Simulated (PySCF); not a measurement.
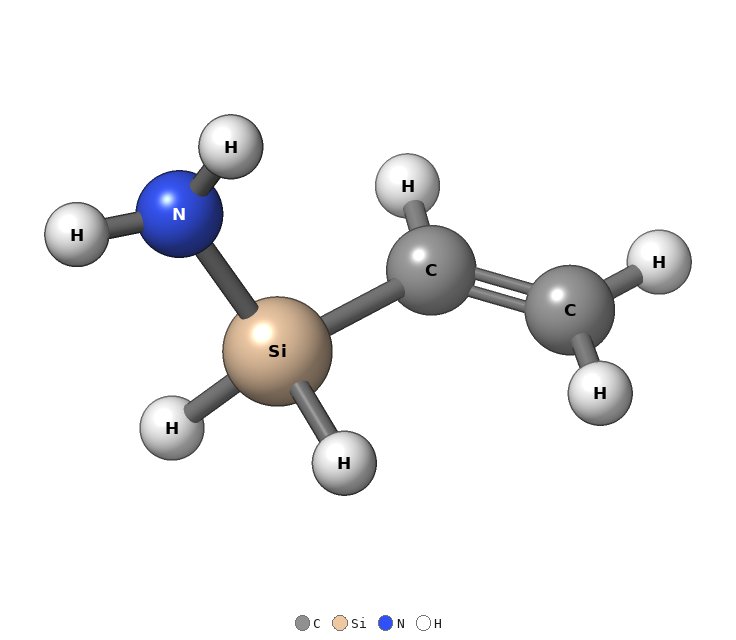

The geometry was computed by an optimisation with PBE0-D3(BJ)/def2-SVP. No frequency run is at hand to confirm it as a minimum. Method: LC-wPBE/def2-SVPD, gas phase (PySCF 2.14.0). Excitations: vertical, linear response.

Computed properties:

The species is C₂H₇NSi (`C=C[SiH2]N`).
- dipole moment: 0.99 D
- HOMO energy (Kohn–Sham orbital): −10.17 eV
- LUMO energy (Kohn–Sham orbital): 1.75 eV
- HOMO–LUMO gap: 11.92 eV
- mean static polarisability: 59.6 bohr³
- lowest vertical singlet excitation: 6.55 eV
- its oscillator strength: 0.007
- brightest of the 10 lowest singlets: 7.36 eV
- its oscillator strength: 0.40

Run time: the TDDFT LC-wPBE/def2-SVPD run behind this (11 atoms in its input) needed 86 s on one thread of Arm Neoverse V1, with a peak memory of 0.64 GiB. The host was shared with other jobs.
